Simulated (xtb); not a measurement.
Energy and gradient calculation, with input and output: AlHSCl2

System: AlHSCl2, SMILES [SH][Al]([Cl])[Cl].
Method: GFN2-xTB (xtb 6.7.1).

The geometry was optimised with GFN2-xTB.

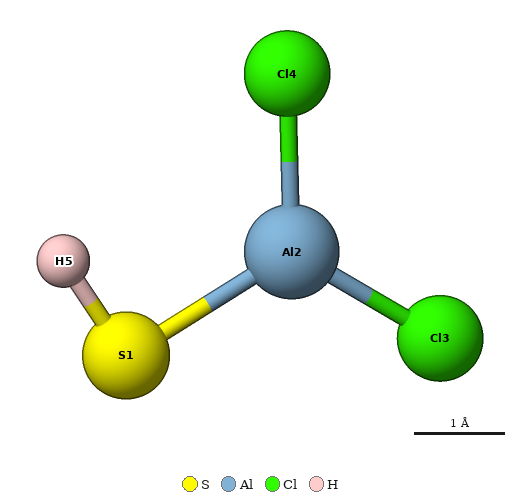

The input geometry (ball-and-stick view, seen at a tilt; atoms are numbered from 1 in the order of the input). Sticks mark near contacts.

Key numbers:

| quantity | value |
| --- | --- |
| outcome | converged |
| electrons treated | 24 |
| total energy | −14.100309 hartree |
| dispersion energy | −0.004102 hartree |
| basis functions | 41 |
| largest force | 0.010 eV/Å |
| HOMO | −11.13 eV |
| LUMO | −7.42 eV |
| dipole moment | 1.52 D |
| hardware | 1 thread of Arm Neoverse V1, 24 GiB of memory available, shared host |
| peak memory | 0.073 GiB |

The input (input.xyz):
```
5

S     -0.078700     1.673780     0.232630
Al     0.297530    -0.491670     0.146790
Cl     1.793890    -1.250610     1.277250
Cl    -0.880160    -1.621230    -1.062580
H     -1.082760     1.616030    -0.635390
```

File .CHRG:
```
0
```

File .UHF:
```
0
```

Launch command:
```bash
xtb input.xyz --gfn 2 --grad --json > out.txt
```

Output:
```
* xtb version 6.7.1
   ID    Z sym.   atoms
    1   16 S      1
    2   13 Al     2
    3   17 Cl     3, 4
    4    1 H      5

           -------------------------------------------------
          |                Calculation Setup                |
           -------------------------------------------------

          program call               : xtb input.xyz --gfn 2 --grad --json
          coordinate file            : input.xyz
          omp threads                :                     1

           -------------------------------------------------
          |                 G F N 2 - x T B                 |
           -------------------------------------------------

      * Hamiltonian:
        H0-scaling (s, p, d)           1.850000    2.230000    2.230000
        zeta-weighting                 0.500000
      * Dispersion:
        s8                             2.700000
        a1                             0.520000
        a2                             5.000000
        s9                             5.000000
      * Repulsion:
        kExp                           1.500000    1.000000
        rExp                           1.000000
      * Coulomb:
        alpha                          2.000000
        third order                    shell-resolved
        anisotropic                    true
        a3                             3.000000
        a5                             4.000000
        cn-shift                       1.200000
        cn-exp                         4.000000
        max-rad                        5.000000

          ...................................................
          :                      SETUP                      :
          :.................................................:
          :  # basis functions                  41          :
          :  # atomic orbitals                  37          :
          :  # shells                           13          :
          :  # electrons                        24          :
          :  max. iterations                   250          :
          :  Hamiltonian                  GFN2-xTB          :
          :  restarted?                      false          :
          :  GBSA solvation                  false          :
          :  PC potential                    false          :
          :  electronic temp.          300.0000000     K    :
          :  accuracy                    1.0000000          :
          :  -> integral cutoff          0.2500000E+02      :
          :  -> integral neglect         0.1000000E-07      :
          :  -> SCF convergence          0.1000000E-05 Eh   :
          :  -> wf. convergence          0.1000000E-03 e    :
          :  Broyden damping             0.4000000          :
          :  net charge                          0          :
          :  unpaired electrons                  0          :
          ...................................................

 iter      E             dE          RMSdq      gap      omega  full diag
   1    -14.0893332 -0.140893E+02  0.142E+01    4.74       0.0  T
   2    -14.1341955 -0.448623E-01  0.825E+00    3.89       1.0  T
   3    -14.1395565 -0.536105E-02  0.354E+00    3.89       1.0  T
   4    -14.1438562 -0.429966E-02  0.122E+00    3.70       1.0  T
   5    -14.1439663 -0.110096E-03  0.741E-01    3.79       1.0  T
   6    -14.1441087 -0.142404E-03  0.295E-01    3.67       1.0  T
   7    -14.1438313  0.277348E-03  0.462E-01    3.80       1.0  T
   8    -14.1443080 -0.476687E-03  0.114E-01    3.71       1.0  T
   9    -14.1443132 -0.519230E-05  0.123E-01    3.73       1.0  T
  10    -14.1442994  0.137899E-04  0.922E-02    3.70       1.0  T
  11    -14.1443181 -0.186748E-04  0.484E-02    3.71       1.0  T
  12    -14.1443196 -0.152967E-05  0.121E-02    3.71       3.7  T
  13    -14.1443200 -0.353128E-06  0.301E-03    3.72      14.8  T
  14    -14.1443200 -0.263055E-07  0.171E-03    3.72      26.1  T
  15    -14.1443200  0.547107E-08  0.187E-03    3.72      24.0  T
  16    -14.1443200 -0.613006E-08  0.457E-04    3.72      97.9  T
  17    -14.1443200 -0.615090E-09  0.128E-04    3.72     348.4  T

   *** convergence criteria satisfied after 17 iterations ***

         #    Occupation            Energy/Eh            Energy/eV
      -------------------------------------------------------------
         1        2.0000           -1.0670860             -29.0369
       ...           ...                  ...                  ...
         6        2.0000           -0.4697640             -12.7829
         7        2.0000           -0.4675791             -12.7235
         8        2.0000           -0.4625835             -12.5875
         9        2.0000           -0.4610204             -12.5450
        10        2.0000           -0.4517656             -12.2932
        11        2.0000           -0.4270096             -11.6195
        12        2.0000           -0.4091427             -11.1333 (HOMO)
        13                         -0.2725528              -7.4165 (LUMO)
        14                         -0.1824057              -4.9635
        15                         -0.1698459              -4.6217
        16                         -0.0993457              -2.7033
        17                         -0.0856563              -2.3308
       ...                                ...                  ...
        37                          1.2889204              35.0733
      -------------------------------------------------------------
                  HL-Gap            0.1365898 Eh            3.7168 eV
             Fermi-level           -0.3408478 Eh           -9.2749 eV

 SCC (total)                   0 d,  0 h,  0 min,  0.008 sec
 SCC setup                      ...        0 min,  0.000 sec (  0.840%)
 Dispersion                     ...        0 min,  0.000 sec (  0.252%)
 classical contributions        ...        0 min,  0.000 sec (  0.069%)
 integral evaluation            ...        0 min,  0.001 sec ( 12.667%)
 iterations                     ...        0 min,  0.005 sec ( 65.190%)
 molecular gradient             ...        0 min,  0.002 sec ( 19.952%)
 printout                       ...        0 min,  0.000 sec (  0.870%)

         :::::::::::::::::::::::::::::::::::::::::::::::::::::
         ::                     SUMMARY                     ::
         :::::::::::::::::::::::::::::::::::::::::::::::::::::
         :: total energy             -14.100309481292 Eh    ::
         :: gradient norm              0.000305758877 Eh/a0 ::
         :: HOMO-LUMO gap              3.716798954002 eV    ::
         ::.................................................::
         :: SCC energy               -14.144317796966 Eh    ::
         :: -> isotropic ES            0.042351386692 Eh    ::
         :: -> anisotropic ES          0.000156728430 Eh    ::
         :: -> anisotropic XC         -0.003434346911 Eh    ::
         :: -> dispersion             -0.004101798662 Eh    ::
         :: repulsion energy           0.044008315673 Eh    ::
         :: add. restraining           0.000000000000 Eh    ::
         :: total charge               0.000000000000 e     ::
         :::::::::::::::::::::::::::::::::::::::::::::::::::::

           -------------------------------------------------
          |                Property Printout                |
           -------------------------------------------------

    * Orbital Energies and Occupations

         #    Occupation            Energy/Eh            Energy/eV
      -------------------------------------------------------------
         1        2.0000           -1.0670860             -29.0369
         2        2.0000           -1.0645798             -28.9687
         3        2.0000           -0.7226255             -19.6636
         4        2.0000           -0.5354076             -14.5692
         5        2.0000           -0.5074237             -13.8077
         6        2.0000           -0.4697640             -12.7829
         7        2.0000           -0.4675791             -12.7235
         8        2.0000           -0.4625835             -12.5875
         9        2.0000           -0.4610204             -12.5450
        10        2.0000           -0.4517656             -12.2932
        11        2.0000           -0.4270096             -11.6195
        12        2.0000           -0.4091427             -11.1333 (HOMO)
        13                         -0.2725528              -7.4165 (LUMO)
        14                         -0.1824057              -4.9635
        15                         -0.1698459              -4.6217
        16                         -0.0993457              -2.7033
        17                         -0.0856563              -2.3308
        18                         -0.0820393              -2.2324
        19                         -0.0622408              -1.6937
        20                         -0.0198172              -0.5393
        21                         -0.0101006              -0.2749
        22                         -0.0039601              -0.1078
        23                          0.0006639               0.0181
       ...                                ...                  ...
        37                          1.2889204              35.0733
      -------------------------------------------------------------
                  HL-Gap            0.1365898 Eh            3.7168 eV
             Fermi-level           -0.3408478 Eh           -9.2749 eV

     #   Z          covCN         q      C6AA      α(0)
     1  16          1.762    -0.277   152.980    20.819
     2  13          2.377     0.363   101.488    21.130
     3  17          0.769    -0.128   102.983    15.523
     4  17          0.769    -0.153   103.756    15.581
     5   1          0.923     0.195     1.126     1.659

 Mol. C6AA /au·bohr⁶  :       1889.919040
 Mol. C8AA /au·bohr⁸  :     100561.048791
 Mol. α(0) /au        :         74.712377

Wiberg/Mayer (AO) data.
largest (>0.10) Wiberg bond orders for each atom

 ---------------------------------------------------------------------------
     #   Z sym  total        # sym  WBO       # sym  WBO       # sym  WBO
 ---------------------------------------------------------------------------
     1  16      2.262 --     2      1.203     5      0.899
     2  13      3.921 --     3      1.351     4      1.309     1      1.203
     3  17      1.495 --     2      1.351
     4  17      1.457 --     2      1.309
     5   1      0.962 --     1      0.899
 ---------------------------------------------------------------------------

Topologies differ in total number of bonds
Writing topology from bond orders to xtbtopo.mol

molecular dipole:
                 x           y           z       tot (Debye)
 q only:       -0.334       0.152      -0.258
   full:       -0.278      -0.424      -0.318       1.520
molecular quadrupole (traceless):
                xx          xy          yy          xz          yz          zz
 q only:        0.977      -1.539      -1.751      -1.510      -2.100       0.774
  q+dip:        2.123      -1.698      -3.359       0.350      -2.317       1.236
   full:        2.249      -1.472      -4.114      -1.190      -2.635       1.865

           -------------------------------------------------
          | TOTAL ENERGY              -14.100309481292 Eh   |
          | GRADIENT NORM               0.000305758877 Eh/α |
          | HOMO-LUMO GAP               3.716798954002 eV   |
           -------------------------------------------------

------------------------------------------------------------------------
------------------------------------------------------------------------
 total:
 *  cpu-time:     0 d,  0 h,  0 min,  0.016 sec
 * ratio c/w:     1.000 speedup
 SCF:
 *  cpu-time:     0 d,  0 h,  0 min,  0.008 sec
 * ratio c/w:     1.000 speedup
```

Standard error:
```
normal termination of xtb
```

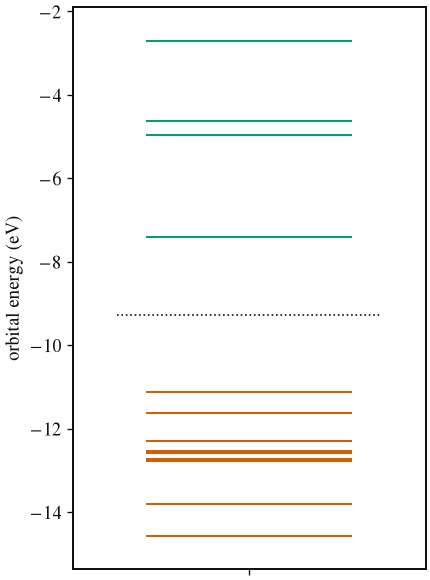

Orbital energies near the frontier; the dotted line parts filled from empty levels, and levels within 0.02 eV of each other stand side by side. Highest filled −11.13 eV, lowest empty −7.42 eV, 3.71 eV apart.

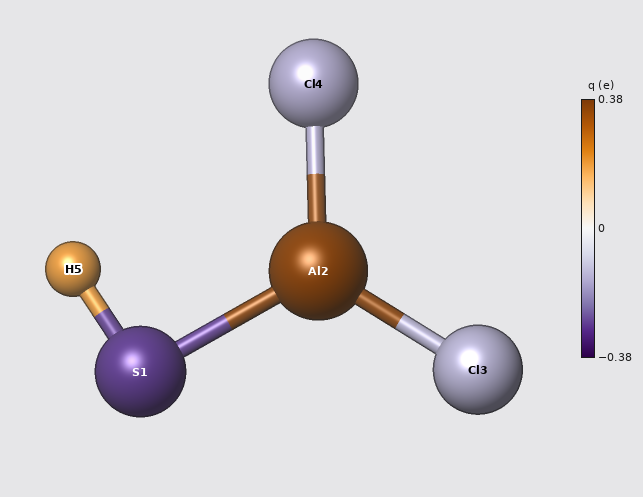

Mulliken charges, as the colour of each atom (ball-and-stick view, seen at a tilt; atoms are numbered from 1 in the order of the input). By element: S −0.28, Al +0.36, Cl −0.15 to −0.13 and H +0.19 e.
